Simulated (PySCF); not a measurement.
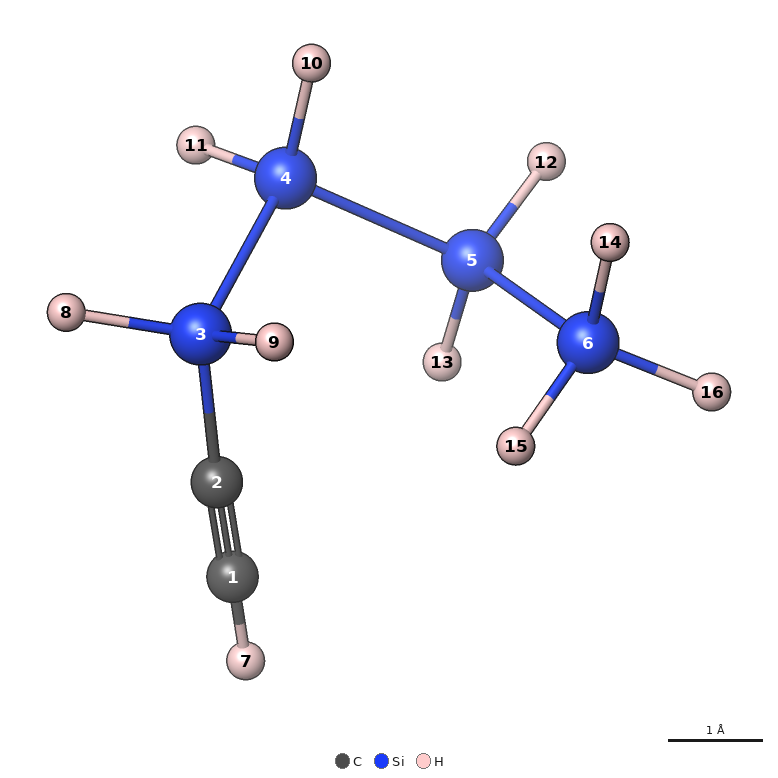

Orthographic view. Atoms fade into the background with distance from the viewer. Computed geometry: PBE0-D3(BJ)/def2-SVP optimisation. No frequency run is at hand to confirm it as a minimum.

Write a MOL file (V2000) with the atoms in numerical order, bonds sorted by atom number with the orders drawn, and coordinates in the frame of the picture: x right, y up, z towards the viewer, origin at the mean position.

```
C2H10Si4
                    3D

 16 15  0  0  0  0  0  0  0  0999 V2000
   -1.4700   -2.6200   -0.5400 C   0  0  0  0  0  0  0  0  0  0  0  0
   -1.6300   -1.6100    0.1100 C   0  0  0  0  0  0  0  0  0  0  0  0
   -1.8100   -0.0300    1.0300 Si  0  0  0  0  0  4  0  0  0  0  0  0
   -0.9000    1.6400   -0.3500 Si  0  0  0  0  0  4  0  0  0  0  0  0
    1.1000    0.7600   -1.2100 Si  0  0  0  0  0  4  0  0  0  0  0  0
    2.3300   -0.1200    0.5800 Si  0  0  0  0  0  4  0  0  0  0  0  0
   -1.3300   -3.5200   -1.1200 H   0  0  0  0  0  0  0  0  0  0  0  0
   -3.2400    0.2000    1.3600 H   0  0  0  0  0  0  0  0  0  0  0  0
   -1.0200   -0.1100    2.2900 H   0  0  0  0  0  0  0  0  0  0  0  0
   -0.6200    2.8700    0.4600 H   0  0  0  0  0  0  0  0  0  0  0  0
   -1.8600    1.9900   -1.4500 H   0  0  0  0  0  0  0  0  0  0  0  0
    1.8900    1.8200   -1.9200 H   0  0  0  0  0  0  0  0  0  0  0  0
    0.7700   -0.3300   -2.1800 H   0  0  0  0  0  0  0  0  0  0  0  0
    2.5700    0.9500    1.6000 H   0  0  0  0  0  0  0  0  0  0  0  0
    1.5600   -1.2300    1.2200 H   0  0  0  0  0  0  0  0  0  0  0  0
    3.6600   -0.6500    0.1200 H   0  0  0  0  0  0  0  0  0  0  0  0
  1  2  3  0
  1  7  1  0
  2  3  1  0
  3  4  1  0
  3  8  1  0
  3  9  1  0
  4  5  1  0
  4 10  1  0
  4 11  1  0
  5  6  1  0
  5 12  1  0
  5 13  1  0
  6 14  1  0
  6 15  1  0
  6 16  1  0
M  END
```

Time and hardware: the PBE0-D3(BJ)/def2-SVP geometry optimisation behind this (16 atoms in its input) took 1.7 min of wall time on one thread (processor not recorded).
